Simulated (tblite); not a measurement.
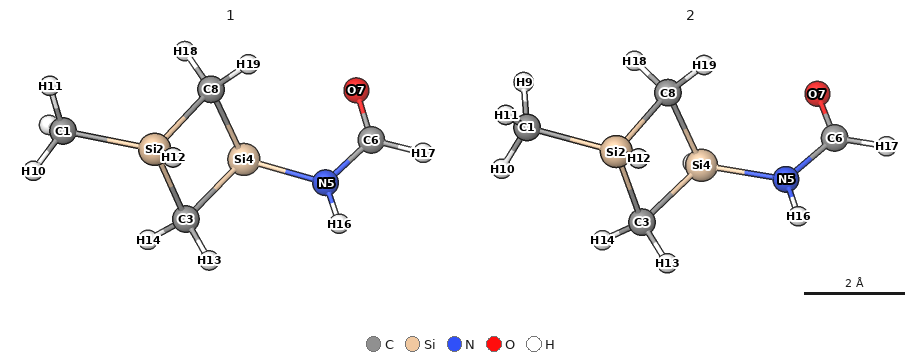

Two geometries of C₄H₁₁NOSi₂, drawn at one scale. One is the start of a relaxation, the other its converged end. The picture is a ball-and-stick view, seen at a tilt.

The calculation used GFN2-xTB geometry optimisation, gas phase in tblite 0.8.0. 

Which geometry has the lower energy?

Answer. Structure 1 is the relaxed one. Over 127 geometry steps the energy falls by 18.9 kcal/mol. The largest move after the best rigid fit is that of an H atom, 1.00 Å. Largest moves by element: H 1.00 Å, O 0.28 Å, N 0.16 Å, Si 0.16 Å, C 0.12 Å. Near-neighbour distances that change, for instance: O–Si 2.917 → 2.737 Å, C–N 1.434 → 1.335 Å, C–Si 1.844 → 1.920 Å, C–Si 1.873 → 1.924 Å. Among the angles between lasting bonds that change: H–C–H 115.0° → 106.5°, C–Si–H 115.1° → 121.6°, C–Si–N 113.0° → 107.0°. Among other motions, torsion angles change about C–Si by about 55°.

Run time: the GFN2-xTB geometry optimisation behind this (19 atoms in its input) took 2 s (wall time) on one thread of Arm Neoverse N1, with a peak memory of 0.18 GiB. The host was shared with other jobs, which can slow a run.
